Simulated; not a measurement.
## Electronic structure of CH$_{5}$F$_{2}$Si$_{2}$ (charge +1) in real space

```json
{"atom": "C", "x (Å)": "-0.2197", "y (Å)": "-1.6033", "z (Å)": "-0.4162"}
{"atom": "F", "x (Å)": "-0.8498", "y (Å)": "-0.2853", "z (Å)": "-2.9246"}
{"atom": "F", "x (Å)": "0.9856", "y (Å)": "0.4701", "z (Å)": "-1.1752"}
{"atom": "Si", "x (Å)": "1.5642", "y (Å)": "-1.0474", "z (Å)": "-0.3005"}
{"atom": "Si", "x (Å)": "-0.7237", "y (Å)": "-0.0880", "z (Å)": "-1.3552"}
{"atom": "H", "x (Å)": "-0.7197", "y (Å)": "-1.7048", "z (Å)": "0.5613"}
{"atom": "H", "x (Å)": "-0.3672", "y (Å)": "-2.5307", "z (Å)": "-0.9945"}
{"atom": "H", "x (Å)": "2.5427", "y (Å)": "-1.6258", "z (Å)": "-1.2400"}
{"atom": "H", "x (Å)": "2.0496", "y (Å)": "-0.5167", "z (Å)": "0.9872"}
{"atom": "H", "x (Å)": "-1.5451", "y (Å)": "1.0074", "z (Å)": "-0.8290"}
```

Geometry: PBE0-D3(BJ)/def2-SVP.

Computed with isolated molecule in a Gaussian basis; Kohn-Sham density functional theory, functional PBE0.

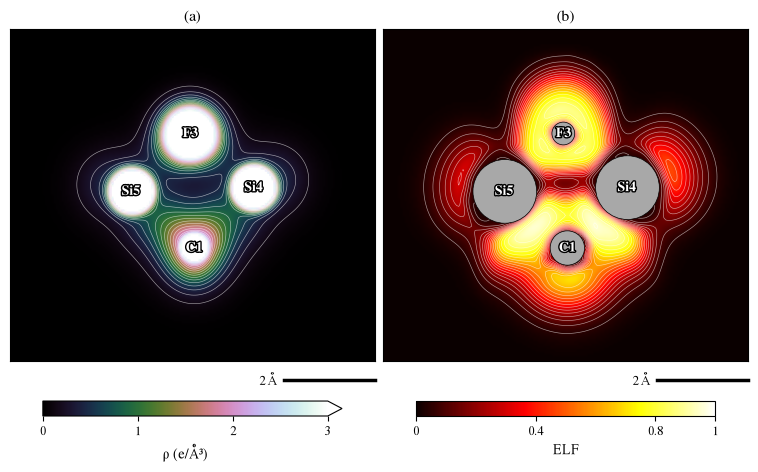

Figure 1. (a) electron density; (b) electron localisation function on the plane of atoms C1, Si5 and F3. Grey discs cover the atomic cores in the ELF map.

What does the map show?

The plane passes through C, F and Si nuclei. C–Si (1.85 Å): ρ at the midpoint is about 1 e/Å³; the ELF peaks at about 0.95 between the atoms: a shared electron pair. Si–F (1.81 Å): ρ at the midpoint is about 0.71 e/Å³; the ELF peaks at about 0.85 in the valence shell of F, 0.6 Å from its nucleus, and is about 0.55 at the midpoint. The ELF also peaks beside F3, away from the bonds: lone-pair regions.

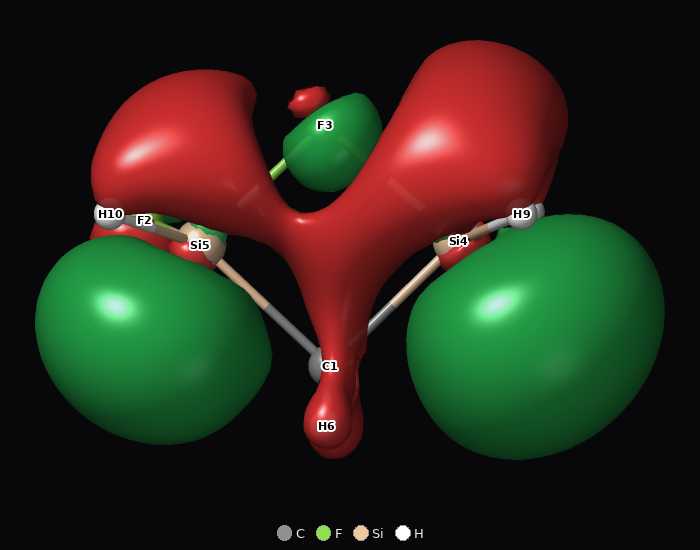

Figure 2. The LUMO at ±0.08 Å⁻³ᐟ² (green and red are the two phases), seen across its widest extent.

What is the character of this orbital?

Its weight (Hirshfeld) is mainly on Si4 (about 50 %), Si5 (about 20 %), C1 (about 5 %) and F3 (about 5 %). Its energy is −6.72 eV.

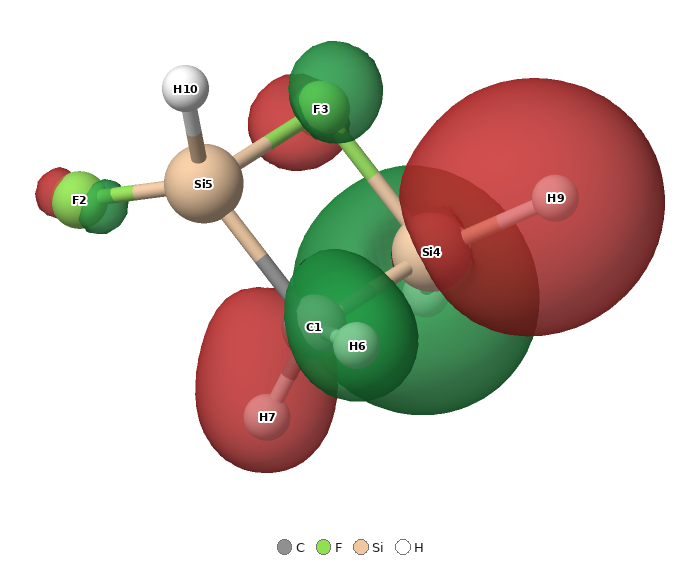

Figure 3. The HOMO−1 at ±0.08 Å⁻³ᐟ² (green and red are the two phases), seen at a tilt.

What is the character of this orbital?

By Hirshfeld shares it lies mainly on Si4 (about 35 %), H9 (about 25 %) and H8 (about 25 %). Its energy is −15.55 eV.

Time and hardware: the run behind this (10 atoms in its input) took 9.9 s on 2 threads of Intel Xeon Platinum 8375C (Ice Lake). Command: `dft run input.yaml --threads 2 --pin off --max-ram 4350MiB --events-out events.jsonl --progress --plain --runs-dir runs`. The host was shared, and the program was a development build.
